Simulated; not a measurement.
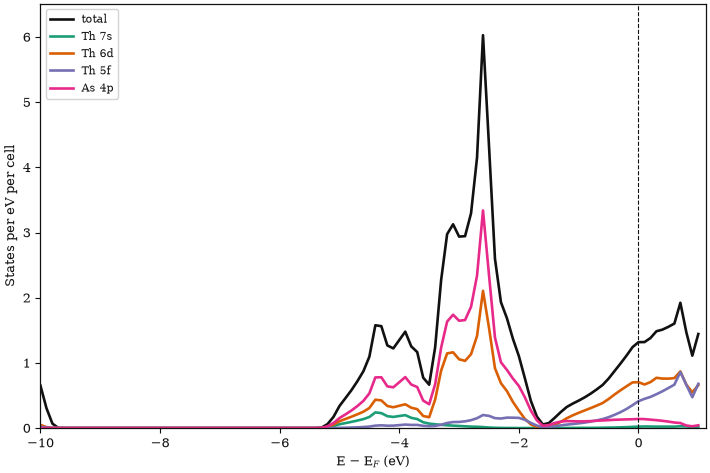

Density of states of ThAs, space group Fm-3m, 2 atoms in the cell, rocksalt type. DFT PBE+U by linear response, scalar-relativistic, plane waves, PAW, no spin polarisation, 8×8×8 k mesh, Gaussian smearing of 0.05 eV. Energies are counted from the Fermi level. The partial curves are projected on Löwdin-orthogonalised atomic shells.

It is a metal. The density of states at the Fermi level is about 1.3 per eV and cell (mean within 0.25 eV), or 0.64 per atom. By projected weight, the states within 0.3 eV of the Fermi level are Th 6d (55 %) and Th 5f (30 %). The tallest peak in the window is at −2.6 eV; by projected weight it is As 4p (55 %) and Th 6d (35 %).

Spin-orbit coupling is left out, which matters for Th.

Time and hardware: the run behind this (2 atoms in its input) needed 10 s (wall time) on 4 threads of Arm Neoverse V1, with a peak memory of 0.51 GiB. The host was shared, and the program was a development build.
